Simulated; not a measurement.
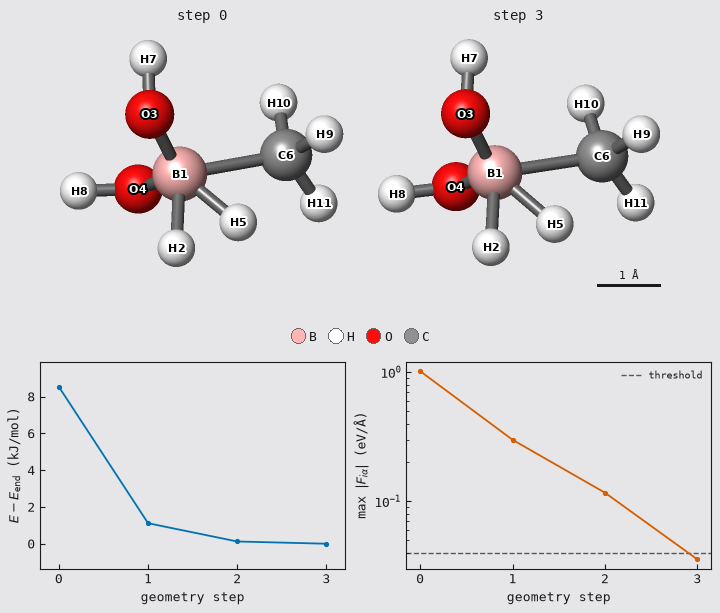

First and last geometry of a constrained relaxation of CH7BO2, with the history of the run. The picture is a ball-and-stick view, seen from a free direction.

The reaction that was planned forms B1–C6, H2–H5 and breaks B1–H2, H5–C6 (atoms numbered from 1 in input order).

The calculation used RKS PBE0-D4/def2-SVP. Settings: held fixed: the distance between atoms 1 (B) and 6 (C), the distance between atoms 2 (H) and 5 (H), the distance between atoms 1 (B) and 2 (H), the distance between atoms 5 (H) and 6 (C), counting from 1; force threshold 0.04 eV/Å; at most 150 steps.

Q: Read the history and describe the run.

A: It converged. The largest move after the best rigid fit is that of H10, 0.15 Å. By element the largest moves are H 0.15 Å, O 0.05 Å, C 0.03 Å, B 0.03 Å. Some distances before and after: B1–H5 1.265 → 1.317 Å, C6–H10 1.087 → 1.102 Å, B1–O3 1.421 → 1.406 Å, B1–O4 1.416 → 1.404 Å. Bond angles that change, for instance: B1–C6–H10 100.0° → 90.8°, B1–O3–H7 112.8° → 110.4°, B1–C6–H11 117.2° → 119.5°. The energy falls by 8.53 kJ/mol in 3 geometry steps. The largest force component left free by the constraints goes from 1 to 0.036 eV/Å. The run took 5.5 s on 4 threads of Arm Neoverse V1, with other jobs on the host.
